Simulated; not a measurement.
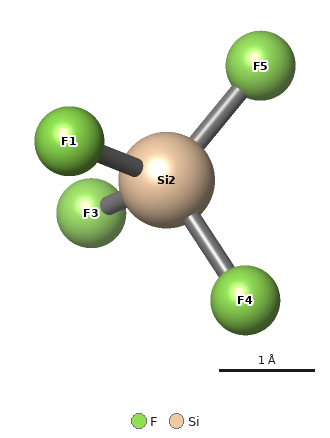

Figure 1. The input geometry (ball-and-stick view, seen at a tilt; atoms are numbered from 1 in the order of the input). Bond lengths as drawn: F–Si 1.58 Å.

Run report: SiF$_{4}$, frequency calculation

The run: frequency calculation of SiF$_{4}$. Method and program: MP2/6-31G*, RHF.

The geometry was optimised with MP2/6-31G*. Figures and captions count atoms from 1; the log counts them from 0 in places.

### Log
```
Functional definition: HF
  name "HF"
  exchange = exact_x
  correlation = 0
these checks for a lower state are left out or cut short: cluster_reference
718 factors; integrals over basis functions are off by at most 1.8e-4 eV
mean field evaluation 1: about -18689.9883 eV, gradient 4.2e1 eV
mean field evaluation 2: about -18690.0352 eV, gradient 4.2e1 eV
mean field evaluation 4: about -18692.7841 eV, gradient 1.7e0 eV
mean field evaluation 8: about -18692.7931 eV, gradient 2.0e-4 eV
mean field -18692.79307058 eV, -686.9474749135 hartree, gradient 2.3e-6 eV, S^2 0.000000; 0 other end points of the search recorded, 0 dependent functions left out
9 core orbitals not correlated: weight in the atoms' cores, before any rotation towards them, 1.000 or more for the frozen orbitals, at most 0.000 for the correlated occupied ones
reference -18692.79307058 eV, -686.9474749135 hartree; 16, 16 occupied and 54, 54 virtual orbitals, 718 factors
second order -20.93272778 eV of doubles, -0.00000000 eV of singles
the calculation of the forces begins
these checks for a lower state are left out or cut short: starts, cluster_reference, orbital_swaps, neighbouring_geometries, increment
718 factors; integrals over basis functions are off by at most 1.8e-4 eV
mean field evaluation 16: about -18692.7917 eV, gradient 9.0e-2 eV
mean field -18692.79168340 eV, -686.9474239358 hartree, gradient 1.8e-6 eV, S^2 0.000000; 0 other end points of the search recorded, 0 dependent functions left out
9 core orbitals not correlated: weight in the atoms' cores, before any rotation towards them, 1.000 or more for the frozen orbitals, at most 0.000 for the correlated occupied ones
reference -18692.79168340 eV, -686.9474239358 hartree; 16, 16 occupied and 54, 54 virtual orbitals, 718 factors
second order -20.93408135 eV of doubles, -0.00000000 eV of singles
the calculation of the forces begins
these checks for a lower state are left out or cut short: starts, cluster_reference, orbital_swaps, neighbouring_geometries, increment
718 factors; integrals over basis functions are off by at most 1.8e-4 eV
mean field -18692.79438761 eV, -686.9475233134 hartree, gradient 1.8e-6 eV, S^2 0.000000; 0 other end points of the search recorded, 0 dependent functions left out
9 core orbitals not correlated: weight in the atoms' cores, before any rotation towards them, 1.000 or more for the frozen orbitals, at most 0.000 for the correlated occupied ones
reference -18692.79438761 eV, -686.9475233134 hartree; 16, 16 occupied and 54, 54 virtual orbitals, 718 factors
second order -20.93137654 eV of doubles, -0.00000000 eV of singles
the calculation of the forces begins
mean field evaluation 32: about -18692.7944 eV, gradient 1.8e-6 eV
these checks for a lower state are left out or cut short: starts, cluster_reference, orbital_swaps, neighbouring_geometries, increment
718 factors; integrals over basis functions are off by at most 1.8e-4 eV
mean field -18692.79493432 eV, -686.9475434048 hartree, gradient 2.2e-6 eV, S^2 0.000000; 0 other end points of the search recorded, 0 dependent functions left out
9 core orbitals not correlated: weight in the atoms' cores, before any rotation towards them, 1.000 or more for the frozen orbitals, at most 0.000 for the correlated occupied ones
reference -18692.79493432 eV, -686.9475434048 hartree; 16, 16 occupied and 54, 54 virtual orbitals, 718 factors
second order -20.93080539 eV of doubles, -0.00000000 eV of singles
the calculation of the forces begins
these checks for a lower state are left out or cut short: starts, cluster_reference, orbital_swaps, neighbouring_geometries, increment
718 factors; integrals over basis functions are off by at most 1.8e-4 eV
mean field -18692.79109110 eV, -686.9474021691 hartree, gradient 2.3e-6 eV, S^2 0.000000; 0 other end points of the search recorded, 0 dependent functions left out
9 core orbitals not correlated: weight in the atoms' cores, before any rotation towards them, 1.000 or more for the frozen orbitals, at most 0.000 for the correlated occupied ones
reference -18692.79109110 eV, -686.9474021691 hartree; 16, 16 occupied and 54, 54 virtual orbitals, 718 factors
second order -20.93464936 eV of doubles, -0.00000000 eV of singles
the calculation of the forces begins
these checks for a lower state are left out or cut short: starts, cluster_reference, orbital_swaps, neighbouring_geometries, increment
718 factors; integrals over basis functions are off by at most 1.8e-4 eV
mean field -18692.79287881 eV, -686.9474678660 hartree, gradient 1.3e-6 eV, S^2 0.000000; 0 other end points of the search recorded, 0 dependent functions left out
9 core orbitals not correlated: weight in the atoms' cores, before any rotation towards them, 1.000 or more for the frozen orbitals, at most 0.000 for the correlated occupied ones
reference -18692.79287881 eV, -686.9474678660 hartree; 16, 16 occupied and 54, 54 virtual orbitals, 718 factors
second order -20.93272635 eV of doubles, -0.00000000 eV of singles
the calculation of the forces begins
these checks for a lower state are left out or cut short: starts, cluster_reference, orbital_swaps, neighbouring_geometries, increment
718 factors; integrals over basis functions are off by at most 1.8e-4 eV
mean field -18692.79287869 eV, -686.9474678619 hartree, gradient 1.3e-6 eV, S^2 0.000000; 0 other end points of the search recorded, 0 dependent functions left out
9 core orbitals not correlated: weight in the atoms' cores, before any rotation towards them, 1.000 or more for the frozen orbitals, at most 0.000 for the correlated occupied ones
reference -18692.79287869 eV, -686.9474678619 hartree; 16, 16 occupied and 54, 54 virtual orbitals, 718 factors
second order -20.93272634 eV of doubles, -0.00000000 eV of singles
the calculation of the forces begins
mean field evaluation 64: about -18692.7929 eV, gradient 1.3e-6 eV
these checks for a lower state are left out or cut short: starts, cluster_reference, orbital_swaps, neighbouring_geometries, increment
718 factors; integrals over basis functions are off by at most 1.8e-4 eV
mean field -18692.79479447 eV, -686.9475382655 hartree, gradient 2.1e-6 eV, S^2 0.000000; 0 other end points of the search recorded, 0 dependent functions left out
9 core orbitals not correlated: weight in the atoms' cores, before any rotation towards them, 1.000 or more for the frozen orbitals, at most 0.000 for the correlated occupied ones
reference -18692.79479447 eV, -686.9475382655 hartree; 16, 16 occupied and 54, 54 virtual orbitals, 718 factors
second order -20.93095227 eV of doubles, -0.00000000 eV of singles
the calculation of the forces begins
these checks for a lower state are left out or cut short: starts, cluster_reference, orbital_swaps, neighbouring_geometries, increment
718 factors; integrals over basis functions are off by at most 1.8e-4 eV
mean field -18692.79124418 eV, -686.9474077947 hartree, gradient 2.2e-6 eV, S^2 0.000000; 0 other end points of the search recorded, 0 dependent functions left out
9 core orbitals not correlated: weight in the atoms' cores, before any rotation towards them, 1.000 or more for the frozen orbitals, at most 0.000 for the correlated occupied ones
reference -18692.79124418 eV, -686.9474077947 hartree; 16, 16 occupied and 54, 54 virtual orbitals, 718 factors
second order -20.93450340 eV of doubles, -0.00000000 eV of singles
the calculation of the forces begins
these checks for a lower state are left out or cut short: starts, cluster_reference, orbital_swaps, neighbouring_geometries, increment
718 factors; integrals over basis functions are off by at most 1.8e-4 eV
mean field -18692.79127978 eV, -686.9474091029 hartree, gradient 2.1e-6 eV, S^2 0.000000; 0 other end points of the search recorded, 0 dependent functions left out
9 core orbitals not correlated: weight in the atoms' cores, before any rotation towards them, 1.000 or more for the frozen orbitals, at most 0.000 for the correlated occupied ones
reference -18692.79127978 eV, -686.9474091029 hartree; 16, 16 occupied and 54, 54 virtual orbitals, 718 factors
second order -20.93446926 eV of doubles, -0.00000000 eV of singles
the calculation of the forces begins
these checks for a lower state are left out or cut short: starts, cluster_reference, orbital_swaps, neighbouring_geometries, increment
718 factors; integrals over basis functions are off by at most 1.8e-4 eV
mean field evaluation 96: about -18692.7948 eV, gradient 2.1e-6 eV
mean field -18692.79476182 eV, -686.9475370656 hartree, gradient 2.1e-6 eV, S^2 0.000000; 0 other end points of the search recorded, 0 dependent functions left out
9 core orbitals not correlated: weight in the atoms' cores, before any rotation towards them, 1.000 or more for the frozen orbitals, at most 0.000 for the correlated occupied ones
reference -18692.79476182 eV, -686.9475370656 hartree; 16, 16 occupied and 54, 54 virtual orbitals, 718 factors
second order -20.93098661 eV of doubles, -0.00000000 eV of singles
the calculation of the forces begins
Total energy: -18713.72579835 eV, -687.7167384706 hartree
Atom 0 at     0.145146    -0.802643     1.356547 Å, force     0.000044    -0.000123     0.000151 eV/Å
Atom 1 at     0.000000     0.000000     0.000000 Å, force     0.000009    -0.000004    -0.000015 eV/Å
Atom 2 at    -1.061247     1.159892     0.184192 Å, force    -0.000126     0.000154    -0.000014 eV/Å
Atom 3 at    -0.483693    -0.980894    -1.144295 Å, force    -0.000084    -0.000116    -0.000109 eV/Å
Atom 4 at     1.399794     0.623645    -0.396444 Å, force     0.000156     0.000088    -0.000013 eV/Å
Dipole moment:    -0.000000     0.000000     0.000000 e Å
Vibrations: 260.24 260.25 384.77 384.77 384.77 798.00 1054.61 1054.61 1054.62 cm⁻¹, zero-point energy 0.349427 eV
Checks for a lower state left out: cluster_reference
```

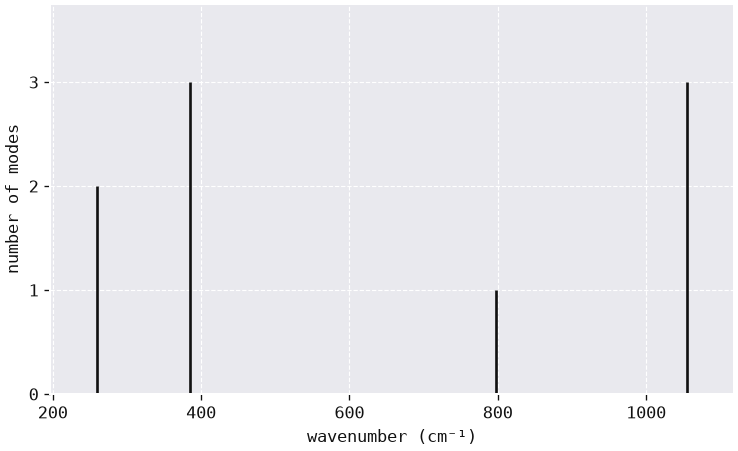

Figure 2. Harmonic vibrational wavenumbers from the force constants; neighbouring modes closer than 4 cm⁻¹ are counted in one stick. 9 modes from 260 to 1055 cm⁻¹, none imaginary.

The run was set up as follows.

### Input
```yaml
crystal:
  periodic: [false, false, false]
  atoms:
    - {symbol: F, position_ang: [0.145146, -0.802643, 1.356547]}
    - {symbol: Si, position_ang: [-0.000000, -0.000000, 0.000000]}
    - {symbol: F, position_ang: [-1.061247, 1.159892, 0.184192]}
    - {symbol: F, position_ang: [-0.483693, -0.980894, -1.144295]}
    - {symbol: F, position_ang: [1.399794, 0.623645, -0.396444]}
basis:
  gaussian:
    orbitals: "6-31G*"
correlation:
  method: mp2
phonons:
  temperatures: {t_min: 298.15, t_max: 298.15, t_step: 1}
```

Launched with:
```bash
dft run in.yaml --threads 1 --pin off --max-ram 3480MiB --events-out events.jsonl --progress --plain --runs-dir runs
```

### Key numbers

```json
{"quantity": "outcome", "value": "converged"}
{"quantity": "total energy", "value": "−687.716738 hartree"}
{"quantity": "SCF energy", "value": "−686.947475 hartree"}
{"quantity": "MP2 energy", "value": "−687.716738 hartree"}
{"quantity": "correlation energy", "value": "−0.769264 hartree"}
{"quantity": "basis functions", "value": "79"}
{"quantity": "largest force", "value": "0.000 eV/Å"}
{"quantity": "SCF solution under orbital rotations", "value": "stable"}
{"quantity": "zero-point energy", "value": "0.012841 hartree"}
{"quantity": "wavenumbers, lowest and highest", "value": "260 and 1055 cm⁻¹"}
{"quantity": "hardware", "value": "1 thread of Arm Neoverse V1, 24 GiB of memory available, shared host"}
{"quantity": "wall time", "value": "21 s"}
{"quantity": "peak memory", "value": "0.15 GiB"}
```
